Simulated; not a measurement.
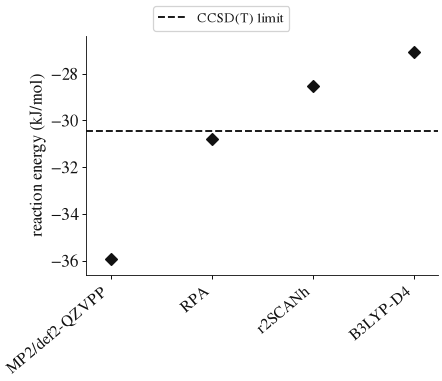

Electronic reaction energy of GeSiH₃Cl₃ (Cl[Si](Cl)(Cl)[GeH3]) + CH₄S₂ (CSS) → CH₆GeS₂ (CS[S][GeH3]) + SiHCl₃ (Cl[SiH](Cl)Cl) (SMILES in brackets) at several levels (functionals in def2-TZVPP unless a basis is named), isolated molecules at PBE0-D4 triple-zeta geometries, minima by their frequencies, no zero-point or thermal terms. The line is frozen-core CCSD(T) at the basis limit (MP2 extrapolated from triple and quadruple zeta, plus CCSD(T) less MP2 in a smaller set). RPA holds a correlation term that converges slowly with the basis, so part of the distance to the limit is basis error. No dispersion term is added to r2SCANh. The distance of MP2/def2-QZVPP to the limit includes basis error.

Q: What range do the values span, the line included?

A: From −35.9 kJ/mol (MP2/def2-QZVPP) to −27.1 kJ/mol (B3LYP-D4).

Q: Which level comes closest to the line (CCSD(T) limit), and which misses most?

A: Closest RPA (−30.8 kJ/mol), against −30.4 kJ/mol; farthest MP2/def2-QZVPP (−35.9 kJ/mol).

Known limits of this run: no scalar relativity up to krypton; outer-core shells are correlated without core-valence functions, which makes the correlated values less sure; one conformer of each flexible molecule.
